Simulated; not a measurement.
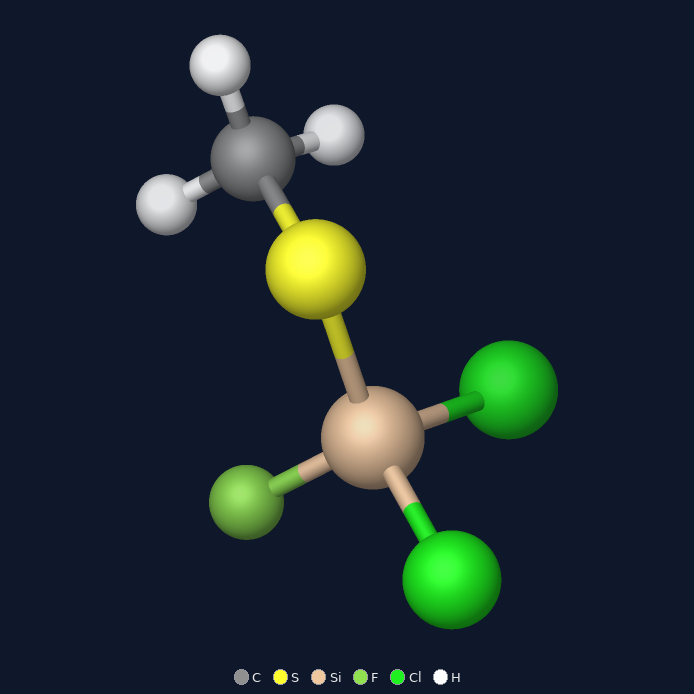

The structure as it stands in the input.

Input:

```yaml
crystal:
  periodic: [false, false, false]
  atoms:
    - {symbol: C, position_ang: [0.043649, -1.271290, 0.927426]}
    - {symbol: S, position_ang: [1.221204, -0.516654, -0.237737]}
    - {symbol: Si, position_ang: [0.051633, 1.075318, -0.913782]}
    - {symbol: F, position_ang: [-1.261154, 0.568918, -1.643046]}
    - {symbol: Cl, position_ang: [1.148959, 2.142906, -2.234635]}
    - {symbol: Cl, position_ang: [-0.606800, 2.270065, 0.594119]}
    - {symbol: H, position_ang: [-0.214046, -0.573626, 1.722688]}
    - {symbol: H, position_ang: [-0.852759, -1.611187, 0.411747]}
    - {symbol: H, position_ang: [0.557713, -2.130551, 1.356021]}
basis:
  gaussian: {orbitals: def2-SVP}
hamiltonian: {xc: {name: revPBE}}
md: {timestep: 2 fs, n_steps: 30, ensemble: nvt_langevin, temperature: 300, initial_velocities: maxwell_boltzmann, friction: 0.01, seed: 800}
```

Command:

```sh
dft run in.yaml --threads 4 --pin off --events-out ev --progress --plain --max-ram 10444MiB
```

What the program printed (its end):

```
mean field -47539.64734154 eV, -1747.0498162713 hartree, gradient 1.2e-5 eV, S^2 0.000000; 1 other end points of the search recorded, 0 dependent functions left out
the calculation of the forces begins
reference -47539.64738389 eV, -1747.0498178277 hartree; 41, 41 occupied and 74, 74 virtual orbitals, 1271 factors
md step    30: t =    60.00 fs  T =   360.3 K  F+E_penalty+E_count = -47539.64734154 eV  E_kin = 0.419103 eV  (31 SCF iters)
Total energy: -47539.64738389 eV, -1747.0498178277 hartree
Atom 0 at     0.141931    -1.651389     1.047795 Å, force     0.449311    -1.106044    -1.759457 eV/Å
Atom 1 at     1.163648    -0.506381    -0.067459 Å, force    -0.018798     0.099424     0.146128 eV/Å
Atom 2 at    -0.038213     1.088009    -0.862285 Å, force    -0.659918    -0.128684     0.395072 eV/Å
Atom 3 at    -1.368804     0.517399    -1.647012 Å, force     0.151180     0.052791     0.323323 eV/Å
Atom 4 at     1.036614     2.069033    -2.321507 Å, force     0.182320     0.006860     0.184323 eV/Å
Atom 5 at    -0.748928     2.425360     0.608667 Å, force     0.216533    -0.381192    -0.486043 eV/Å
Atom 6 at     0.046607    -1.285921     2.086014 Å, force    -0.475362     0.301758    -0.148808 eV/Å
Atom 7 at    -0.819094    -1.960346     0.444257 Å, force     1.427334     0.410360     1.433192 eV/Å
Atom 8 at     0.914565    -2.514259     1.089483 Å, force    -1.272600     0.744726    -0.087730 eV/Å
Dipole moment:     0.016800    -0.399625     0.328808 e Å
```

Self-consistency was reached.

Timing: the run behind this (9 atoms in its input) took 35 s of wall time on 4 threads of Arm Neoverse V2. The host was shared, and the program was a development build.
